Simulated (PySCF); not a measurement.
C₃H₆O₃

Input

```
{"job": {"kind": "nmr", "xc": "B3LYP", "basis": "pcSseg-1", "pop": false}, "charge": 0, "multiplicity": 1}
C     -0.037403    -1.373404    -0.131532
O     -1.072936    -0.602355     0.431450
C     -1.101167     0.793979     0.249159
O     -0.006919     1.356043    -0.417153
C      1.148013     0.600857    -0.213225
O      0.985600    -0.666580    -0.772689
H     -0.462111    -2.053971    -0.883695
H      0.384314    -1.968926     0.700944
H     -1.992123     1.063640    -0.336324
H     -1.186299     1.230536     1.262900
H      1.385523     0.527644     0.866218
H      1.955507     1.092539    -0.756055
```

Command:

```sh
OMP_NUM_THREADS=1 python ens_run.py task.json out
```

Geometry: GFN2-xTB.

All numbers below come from B3LYP/pcSseg-1, SCF density, gas phase, non-relativistic in PySCF 2.14.0.

What will maps of the electron density and electron localisation function show?

Answer. C–O (1.41 Å): ρ at the midpoint is about 2 e/Å³, with its minimum of 1.8 e/Å³ about 0.5 Å from C; the ELF peaks at about 0.90 between the atoms (a polar covalent bond).

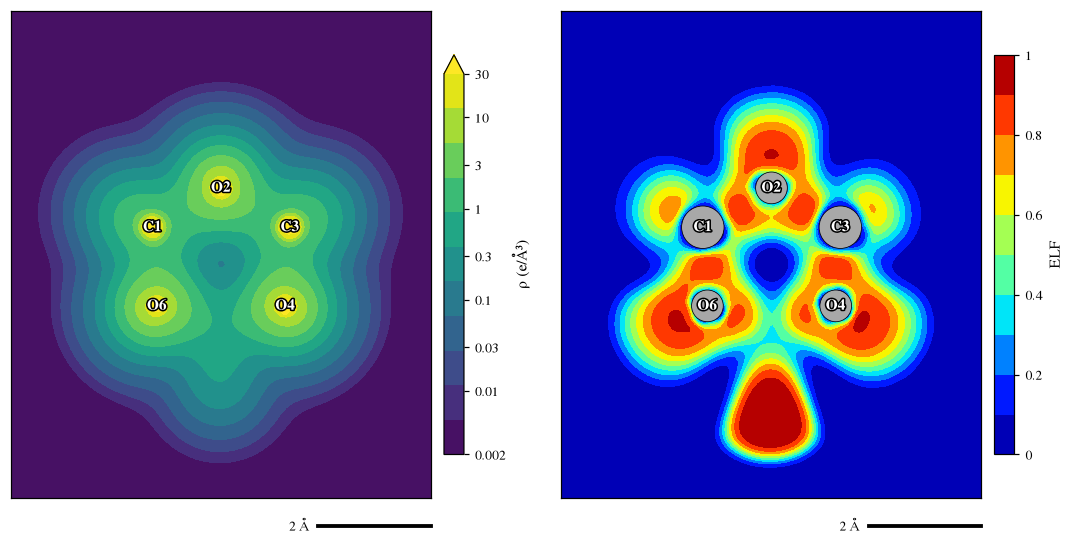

Computed electron density and electron localisation function on the plane of atoms O2, C3 and O4, in this order. Grey discs cover the atomic cores in the ELF map. 

The B3LYP/pcSseg-1 NMR shielding run behind this (12 atoms in its input) took 10 s of wall time on one thread of Arm Neoverse V2, with a peak memory of 0.66 GiB. The host was shared, so the time is rough.
